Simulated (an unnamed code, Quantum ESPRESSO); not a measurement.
# Gate doping of blue phosphorene, 2 layers, AB stacking, part 3 of 8

How rigid are the bands of blue phosphorene, 2 layers, AB stacking under field-effect doping?

Quantum ESPRESSO 7.5; plane-wave DFT, LDA, GBRV ultrasoft pseudopotentials; geometry by the unnamed code with PAW datasets.

So far. Step 3 (Ground state: neutral sheet, no gate): The run needed 15 iterations to bring the estimated error under 1e-07 Ry.

## (6) Band structure: neutral sheet, no gate

The density is frozen and the levels are solved along a path.

The input, g0.bands.in:

```
&control
  prefix = 'g0.bands'
  outdir = './out'
  pseudo_dir = './pseudo'
  calculation = 'bands'
  tefield = .true.
  dipfield = .true.
/
&system
  ibrav = 0
  nat = 4
  ntyp = 1
  ecutwfc = 40
  ecutrho = 200
  occupations = 'smearing'
  smearing = 'fd'
  degauss = 0.004
  edir = 3
  emaxpos = 0.196783
  eopreg = 0.01
  eamp = 0.0
  nbnd = 16
/
&electrons
  conv_thr = 1e-07
  mixing_beta = 0.4
  electron_maxstep = 120
  mixing_mode = 'local-TF'
/
ATOMIC_SPECIES
  P   30.9738  p_lda_v1.5.uspp.F.UPF
CELL_PARAMETERS angstrom
  3.25734641198317 0.00000000000000 -0.00000000000000
  -1.62867320599159 2.82094474170352 0.00000000000000
  -0.00000000000000 0.00000000000000 27.78000000000000
ATOMIC_POSITIONS crystal
  P   0.666666666667 0.333333333333 0.395300604850
  P   0.333333333333 0.666666666667 0.440039868693
  P   -0.000000000000 -0.000000000000 0.559960130806
  P   0.666666666667 0.333333333333 0.604699395651
K_POINTS crystal_b
4
  0.0000000000 0.0000000000 0.0000000000 14
  0.5000000000 0.0000000000 0.0000000000 14
  0.3333333333 0.3333333333 0.0000000000 14
  0.0000000000 0.0000000000 0.0000000000 1
```

Launch:

```sh
$ cp -r out/g0.save out/g0.bands.save
$ cp out/g0.xml out/g0.bands.xml
$ OMP_NUM_THREADS=1 mpirun -n 4 pw.x -nk 4 -in g0.bands.in > g0.bands.out
```

Output:

```text
[banner, memory and clock lines left out]
Program PWSCF v.7.5 starts

          URL

     Presently no symmetry can be used with electric field

     Atomic positions and unit cell read from directory:
     ./out/g0.bands.save/

     G-vector sticks info

     bravais-lattice index     =            0
     lattice parameter (alat)  =       6.1555  a.u.
     unit-cell volume          =    1722.6116 (a.u.)^3
     number of atoms/cell      =            4
     number of atomic types    =            1
     number of electrons       =        20.00
     number of Kohn-Sham states=           16
     kinetic-energy cutoff     =      40.0000  Ry
     charge density cutoff     =     200.0000  Ry
     Exchange-correlation=  SLA  PZ   NOGX NOGC
                           (   1   1   0   0   0   0   0)

     celldm(1)=   6.155493  celldm(2)=   0.000000  celldm(3)=   0.000000
     celldm(4)=   0.000000  celldm(5)=   0.000000  celldm(6)=   0.000000

     crystal axes: (cart. coord. in units of alat)
               a(1) = (   1.000000   0.000000  -0.000000 )
               a(2) = (  -0.500000   0.866025   0.000000 )
               a(3) = (  -0.000000   0.000000   8.528414 )

     reciprocal axes: (cart. coord. in units 2 pi/alat)
               b(1) = (  1.000000  0.577350  0.000000 )
               b(2) = ( -0.000000  1.154701 -0.000000 )
               b(3) = (  0.000000  0.000000  0.117255 )

     PseudoPot. # 1 for P  read from file:
     ./pseudo/p_lda_v1.5.uspp.F.UPF
     Pseudo is Ultrasoft + core correction, Zval =  5.0
     Generated by new atomic code, or converted to UPF format
     Using radial grid of  903 points,  6 beta functions with:
                l(1) =   0
                l(2) =   0
                l(3) =   1
                l(4) =   1
                l(5) =   2
                l(6) =   2
     Q(r) pseudized with  8 coefficients,  rinner =    1.300   1.300   1.300
                                                       1.300   1.300

     atomic species   valence    mass     pseudopotential
     P                 5.00    30.97380     P ( 1.00)

     No symmetry found

   Cartesian axes

     site n.     atom                  positions (alat units)
         1        P      tau(   1) = (   0.5000000   0.2886751   3.3712874  )
         2        P      tau(   2) = (  -0.0000000   0.5773503   3.7528423  )
         3        P      tau(   3) = (   0.0000000   0.0000000   4.7755720  )
         4        P      tau(   4) = (   0.5000000   0.2886751   5.1571270  )

     number of k points=    43  Fermi-Dirac smearing, width (Ry)=  0.0040
                       cart. coord. in units 2pi/alat
        k(    1) = (   0.0000000   0.0000000   0.0000000), wk =   0.0465116
        k(    2) = (   0.0357143   0.0206197   0.0000000), wk =   0.0465116
        k(    3) = (   0.0714286   0.0412393   0.0000000), wk =   0.0465116
        k(    4) = (   0.1071429   0.0618590   0.0000000), wk =   0.0465116
        k(    5) = (   0.1428571   0.0824786   0.0000000), wk =   0.0465116
        k(    6) = (   0.1785714   0.1030983   0.0000000), wk =   0.0465116
        k(    7) = (   0.2142857   0.1237179   0.0000000), wk =   0.0465116
        k(    8) = (   0.2500000   0.1443376   0.0000000), wk =   0.0465116
        k(    9) = (   0.2857143   0.1649572   0.0000000), wk =   0.0465116
        k(   10) = (   0.3214286   0.1855769   0.0000000), wk =   0.0465116
        k(   11) = (   0.3571429   0.2061965   0.0000000), wk =   0.0465116
        k(   12) = (   0.3928571   0.2268162   0.0000000), wk =   0.0465116
        k(   13) = (   0.4285714   0.2474358   0.0000000), wk =   0.0465116
        k(   14) = (   0.4642857   0.2680555   0.0000000), wk =   0.0465116
        k(   15) = (   0.5000000   0.2886751   0.0000000), wk =   0.0465116
        k(   16) = (   0.4880952   0.3092948   0.0000000), wk =   0.0465116
        k(   17) = (   0.4761905   0.3299144   0.0000000), wk =   0.0465116
        k(   18) = (   0.4642857   0.3505341   0.0000000), wk =   0.0465116
        k(   19) = (   0.4523810   0.3711537   0.0000000), wk =   0.0465116
        k(   20) = (   0.4404762   0.3917734   0.0000000), wk =   0.0465116
        k(   21) = (   0.4285714   0.4123930   0.0000000), wk =   0.0465116
        k(   22) = (   0.4166667   0.4330127   0.0000000), wk =   0.0465116
        k(   23) = (   0.4047619   0.4536324   0.0000000), wk =   0.0465116
        k(   24) = (   0.3928571   0.4742520   0.0000000), wk =   0.0465116
        k(   25) = (   0.3809524   0.4948717   0.0000000), wk =   0.0465116
        k(   26) = (   0.3690476   0.5154913   0.0000000), wk =   0.0465116
        k(   27) = (   0.3571429   0.5361110   0.0000000), wk =   0.0465116
        k(   28) = (   0.3452381   0.5567306   0.0000000), wk =   0.0465116
        k(   29) = (   0.3333333   0.5773503   0.0000000), wk =   0.0465116
        k(   30) = (   0.3095238   0.5361110   0.0000000), wk =   0.0465116
        k(   31) = (   0.2857143   0.4948717   0.0000000), wk =   0.0465116
        k(   32) = (   0.2619048   0.4536324   0.0000000), wk =   0.0465116
        k(   33) = (   0.2380952   0.4123930   0.0000000), wk =   0.0465116
        k(   34) = (   0.2142857   0.3711537   0.0000000), wk =   0.0465116
        k(   35) = (   0.1904762   0.3299144   0.0000000), wk =   0.0465116
        k(   36) = (   0.1666667   0.2886751   0.0000000), wk =   0.0465116
        k(   37) = (   0.1428571   0.2474358   0.0000000), wk =   0.0465116
        k(   38) = (   0.1190476   0.2061965   0.0000000), wk =   0.0465116
        k(   39) = (   0.0952381   0.1649572   0.0000000), wk =   0.0465116
        k(   40) = (   0.0714286   0.1237179   0.0000000), wk =   0.0465116
        k(   41) = (   0.0476190   0.0824786   0.0000000), wk =   0.0465116
        k(   42) = (   0.0238095   0.0412393   0.0000000), wk =   0.0465116
        k(   43) = (   0.0000000   0.0000000   0.0000000), wk =   0.0465116

     Dense  grid:    82119 G-vectors     FFT dimensions: (  27,  27, 240)

     Smooth grid:    59071 G-vectors     FFT dimensions: (  25,  25, 216)

     The potential is recalculated from file :
     ./out/g0.bands.save/charge-density

     negative rho (up, down):  3.182E-04 0.000E+00

     Adding external electric field

     Computed dipole along edir(3) :
        Dipole                0.0004 Ry au,          0.0009 Debye
        Dipole field          0.0000 Ry au,

        Potential amp.       -0.0003 Ry
        Total length         51.9716 bohr

     Starting wfcs are   16 randomized atomic wfcs

     Band Structure Calculation
     Davidson diagonalization with overlap

     ethr =  5.00E-10,  avg # of iterations = 64.3

     End of band structure calculation

[...]
-16.4047 -16.3330  -9.1870  -8.5650  -5.5638  -5.4620  -3.6463  -3.6089
    -3.4968  -2.1215   0.1145   0.1618   2.2370   2.3899   2.8733   3.1192

          k = 0.2143 0.1237 0.0000 (  7339 PWs)   bands (ev):

   -16.1787 -16.1078  -9.0919  -8.5449  -6.2350  -6.0644  -3.8950  -3.8548
    -3.3735  -2.1300  -0.1760  -0.1543   2.4300   2.5125   2.6220   2.9549

          k = 0.2500 0.1443 0.0000 (  7339 PWs)   bands (ev):

   -15.9142 -15.8444  -9.0721  -8.6570  -6.7856  -6.4900  -4.1285  -4.0864
    -3.2621  -2.2052  -0.4964  -0.3599   2.0227   2.5466   2.6007   2.7846

          k = 0.2857 0.1650 0.0000 (  7363 PWs)   bands (ev):

   -15.6132 -15.5448  -9.2272  -8.9736  -7.1085  -6.6584  -4.3399  -4.2962
    -3.1989  -2.3635  -0.7748  -0.4835   1.5359   2.2187   2.5943   2.8768

          k = 0.3214 0.1856 0.0000 (  7349 PWs)   bands (ev):

   -15.2788 -15.2123  -9.6036  -9.4556  -7.1520  -6.6043  -4.5242  -4.4795
    -3.2396  -2.5859  -0.9748  -0.5397   1.1033   1.8873   2.5938   2.9138

          k = 0.3571 0.2062 0.0000 (  7355 PWs)   bands (ev):

   -14.9165 -14.8530 -10.1157 -10.0095  -6.9952  -6.4230  -4.6784  -4.6329
    -3.4272  -2.8393  -1.0623  -0.5632   0.7463   1.6412   2.5667   2.9156

          k = 0.3929 0.2268 0.0000 (  7368 PWs)   bands (ev):

   -14.5366 -14.4780 -10.6606 -10.5682  -6.7333  -6.1868  -4.8002  -4.7541
    -3.7270  -3.1180  -1.0416  -0.5827   0.4729   1.4851   2.5306   2.9002

          k = 0.4286 0.2474 0.0000 (  7368 PWs)   bands (ev):

   -14.1619 -14.1121 -11.1682 -11.0808  -6.4267  -5.9550  -4.8882  -4.8416
    -4.0543  -3.4075  -0.9615  -0.6070   0.2836   1.4000   2.4974   2.8808

          k = 0.4643 0.2681 0.0000 (  7376 PWs)   bands (ev):

   -13.8459 -13.8138 -11.5626 -11.4778  -6.1317  -5.8047  -4.9413  -4.8945
    -4.3156  -3.6498  -0.8815  -0.6302   0.1747   1.3587   2.4747   2.8660

          k = 0.5000 0.2887 0.0000 (  7388 PWs)   bands (ev):

   -13.7025 -13.6963 -11.7225 -11.6392  -5.9712  -5.7857  -4.9590  -4.9122
    -4.4158  -3.7507  -0.8483  -0.6404   0.1398   1.3459   2.4668   2.8605

          k = 0.4881 0.3093 0.0000 (  7382 PWs)   bands (ev):

   -13.6954 -13.6892 -11.7209 -11.6379  -5.9817  -5.7925  -5.0000  -4.9632
    -4.4083  -3.7480  -0.7760  -0.5701   0.1360   1.3376   2.4356   2.8262

          k = 0.4762 0.3299 0.0000 (  7374 PWs)   bands (ev):

   -13.6740 -13.6678 -11.7164 -11.6343  -6.0201  -5.8215  -5.1045  -5.0911
    -4.3905  -3.7413  -0.5716  -0.3706   0.1247   1.3100   2.3502   2.7392

          k = 0.4643 0.3505 0.0000 (  7380 PWs)   bands (ev):

   -13.6384 -13.6321 -11.7097 -11.6291  -6.1066  -5.9021  -5.2335  -5.2258
    -4.3678  -3.7331  -0.2647  -0.0782   0.1133   1.2549   2.2307   2.6324

          k = 0.4524 0.3712 0.0000 (  7396 PWs)   bands (ev):

   -13.5886 -13.5823 -11.7022 -11.6239  -6.2634  -6.0722  -5.3214  -5.3133
    -4.3417  -3.7261   0.0346   0.1121   0.3406   1.1615   2.1024   2.5386

          k = 0.4405 0.3918 0.0000 (  7384 PWs)   bands (ev):

   -13.5247 -13.5182 -11.6958 -11.6206  -6.4879  -6.3240  -5.3458  -5.3383
    -4.3131  -3.7227  -0.0213   0.5283   0.7619   1.0229   1.9921   2.4838

          k = 0.4286 0.4124 0.0000 (  7362 PWs)   bands (ev):

   -13.4467 -13.4400 -11.6932 -11.6222  -6.7532  -6.6160  -5.3316  -5.3088
    -4.2829  -3.7261  -0.1068   0.8243   0.9735   1.1969   1.9348   2.4828

          k = 0.4167 0.4330 0.0000 (  7360 PWs)   bands (ev):

   -13.3546 -13.3477 -11.6978 -11.6323  -7.0310  -6.9161  -5.2850  -5.2507
    -4.2530  -3.7403  -0.2138   0.6169   1.3782   1.5349   2.0254   2.5433

          k = 0.4048 0.4536 0.0000 (  7358 PWs)   bands (ev):

   -13.2485 -13.2414 -11.7141 -11.6557  -7.3005  -7.2047  -5.2155  -5.1729
    -4.2260  -3.7701  -0.3328   0.3851   1.6568   1.7375   2.3568   2.6716

          k = 0.3929 0.4743 0.0000 (  7366 PWs)   bands (ev):

   -13.1286 -13.1212 -11.7470 -11.6975  -7.5466  -7.4682  -5.1281  -5.0795
    -4.2055  -3.8208  -0.4504   0.1517   1.7095   2.0158   2.7315   2.8636

          k = 0.3810 0.4949 0.0000 (  7378 PWs)   bands (ev):

   -12.9950 -12.9872 -11.8021 -11.7631  -7.7577  -7.6960  -5.0261  -4.9729
    -4.1958  -3.8976  -0.5529  -0.0698   1.7683   2.2196   2.9940   3.0830

          k = 0.3690 0.5155 0.0000 (  7364 PWs)   bands (ev):

   -12.8478 -12.8395 -11.8843 -11.8573  -7.9251  -7.8801  -4.9116  -4.8549
    -4.2014  -4.0041  -0.6283  -0.2681   1.8417   2.3796   3.0774   3.2804

          k = 0.3571 0.5361 0.0000 (  7368 PWs)   bands (ev):

   -12.6871 -12.6783 -11.9971 -11.9829  -8.0435  -8.0146  -4.7861  -4.7274
    -4.2268  -4.1416  -0.6689  -0.4333   1.9243   2.5180   3.0145   3.4269

          k = 0.3452 0.5567 0.0000 (  7356 PWs)   bands (ev):

   -12.5133 -12.5038 -12.1417 -12.1397  -8.1109  -8.0971  -4.6512  -4.5954
    -4.3084  -4.2723  -0.6712  -0.5575   2.0016   2.6431   2.8809   3.5127

          k = 0.3333 0.5774 0.0000 (  7362 PWs)   bands (ev):

   -12.3283 -12.3254 -12.3239 -12.3070  -8.1291  -8.1274  -4.5205  -4.4889
    -4.4876  -4.3126  -0.6364  -0.6346   2.0397   2.7515   2.7535   3.5392

          k = 0.3095 0.5361 0.0000 (  7376 PWs)   bands (ev):

   -12.7669 -12.7363 -11.9156 -11.9022  -8.0512  -8.0297  -4.9412  -4.6476
    -4.2016  -4.0804  -0.6475  -0.4622   1.8281   2.7631   2.8586   3.4925

          k = 0.2857 0.4949 0.0000 (  7352 PWs)   bands (ev):

   -13.2610 -13.2166 -11.4582 -11.4403  -7.8222  -7.7873  -5.4139  -4.9818
    -3.8865  -3.7368  -0.4852  -0.1800   1.4053   2.6662   3.0096   3.5281

          k = 0.2619 0.4536 0.0000 (  7354 PWs)   bands (ev):

   -13.7715 -13.7180 -10.9610 -10.9351  -7.4798  -7.4376  -5.8811  -5.3641
    -3.5845  -3.3760  -0.1879   0.1797   1.0002   2.2929   3.2652   3.5915

          k = 0.2381 0.4124 0.0000 (  7358 PWs)   bands (ev):

   -14.2726 -14.2130 -10.4365 -10.3954  -7.0530  -7.0092  -6.3079  -5.7465
    -3.3287  -3.0192   0.2044   0.5839   0.6923   1.9000   3.4144   3.5440

          k = 0.2143 0.3712 0.0000 (  7366 PWs)   bands (ev):

   -14.7479 -14.6843  -9.9104  -9.8378  -6.6800  -6.5639  -6.4979  -6.0867
    -3.1572  -2.6905   0.5107   0.6538   1.0082   1.5503   3.3848   3.4127

          k = 0.1905 0.3299 0.0000 (  7352 PWs)   bands (ev):

   -15.1873 -15.1208  -9.4388  -9.2975  -6.8778  -6.3441  -6.0215  -5.9770
    -3.0960  -2.4173   0.4804   1.1128   1.2728   1.3810   3.1961   3.3495

          k = 0.1667 0.2887 0.0000 (  7350 PWs)   bands (ev):

   -15.5840 -15.5154  -9.1230  -8.8461  -6.8430  -6.4237  -5.4582  -5.4169
    -3.1388  -2.2243   0.5630   1.0780   1.5001   1.6212   3.0856   3.3617

          k = 0.1429 0.2474 0.0000 (  7338 PWs)   bands (ev):

   -15.9336 -15.8635  -9.0333  -8.5837  -6.4940  -6.2336  -4.8828  -4.8480
    -3.2513  -2.1214   0.6950   0.9655   1.6765   1.6932   3.1543   3.4874

          k = 0.1190 0.2062 0.0000 (  7318 PWs)   bands (ev):

   -16.2330 -16.1619  -9.1023  -8.5279  -5.9017  -5.7569  -4.3204  -4.2944
    -3.3939  -2.0962   0.8250   0.9217   1.6030   1.6806   3.3216   3.5315

          k = 0.0952 0.1650 0.0000 (  7329 PWs)   bands (ev):

   -16.4803 -16.4084  -9.2281  -8.5867  -5.1781  -5.0944  -3.8001  -3.7882
    -3.5325  -2.1219   0.9345   0.9414   1.4831   1.5772   3.2675   3.2850

          k = 0.0714 0.1237 0.0000 (  7345 PWs)   bands (ev):

   -16.6739 -16.6014  -9.3540  -8.6777  -4.4038  -4.3491  -3.6660  -3.3550
    -3.3402  -2.1702   0.9952   1.0559   1.3648   1.4619   2.7852   2.8468

          k = 0.0476 0.0825 0.0000 (  7359 PWs)   bands (ev):

   -16.8129 -16.7399  -9.4545  -8.7596  -3.8113  -3.6088  -3.5898  -3.0167
    -3.0124  -2.2196   1.0871   1.1716   1.2708   1.3670   2.0728   2.1511

          k = 0.0238 0.0412 0.0000 (  7385 PWs)   bands (ev):

   -16.8965 -16.8233  -9.5181  -8.8139  -3.8393  -2.9994  -2.9969  -2.8092
    -2.8067  -2.2578   1.1746   1.2029   1.2708   1.3018   1.4303   1.5211

          k = 0.0000 0.0000 0.0000 (  7389 PWs)   bands (ev):

   -16.9244 -16.8512  -9.5398  -8.8327  -3.8575  -2.7405  -2.7405  -2.7365
    -2.7365  -2.2756   1.1232   1.2124   1.2124   1.2217   1.3099   1.3099

     XML data file, pseudopotentials, collected wavefunctions

```

This step gave:

```
valence top, on the run's zero       : -2.096 eV
conduction bottom, on the run's zero : -1.062 eV
gap by band count                    : 1.034 eV
```

Band numbers count within the set of bands kept for display. Electronic bands along the path, in eV, zero at the highest filled level of the SCF mesh; v1 is the highest filled band, c1 the lowest empty one:

| point | v4 | v3 | v2 | v1 | c1 | c2 | c3 | c4 |
| --- | --- | --- | --- | --- | --- | --- | --- | --- |
| Γ | -0.63 | -0.63 | -0.63 | -0.16 | 3.23 | 3.32 | 3.32 | 3.33 |
| M | -2.85 | -2.80 | -2.30 | -1.64 | 1.26 | 1.47 | 2.25 | 3.46 |
| K | -2.41 | -2.38 | -2.38 | -2.20 | 1.47 | 1.48 | 4.15 | 4.86 |
| Γ | -0.63 | -0.63 | -0.63 | -0.16 | 3.23 | 3.32 | 3.32 | 3.33 |

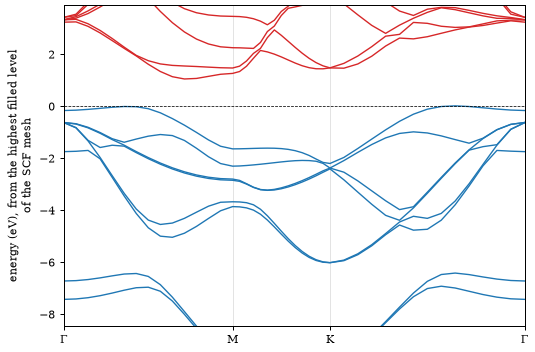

Electronic bands along the path; lines of filled and empty bands in two colours.

Along this path the valence top lies between K and Γ and the conduction bottom between Γ and M.

[end of part 3 of 8]

[Logs are printed without paths, hosts, clocks, repeated set-up lines and the standing remarks that a program may print on its own settings, such as how far it seeks lower states.]

[Hosts, paths, dates, database ids (printed as entryN), source tags and the programs' standing remarks are cut or masked in the printed files.]

[Maps of the electrostatic potential energy from the unnamed code leave out the sawtooth potential of an applied field or a dipole correction, so their vacuum need not be flat; planar profiles and work functions include it.]
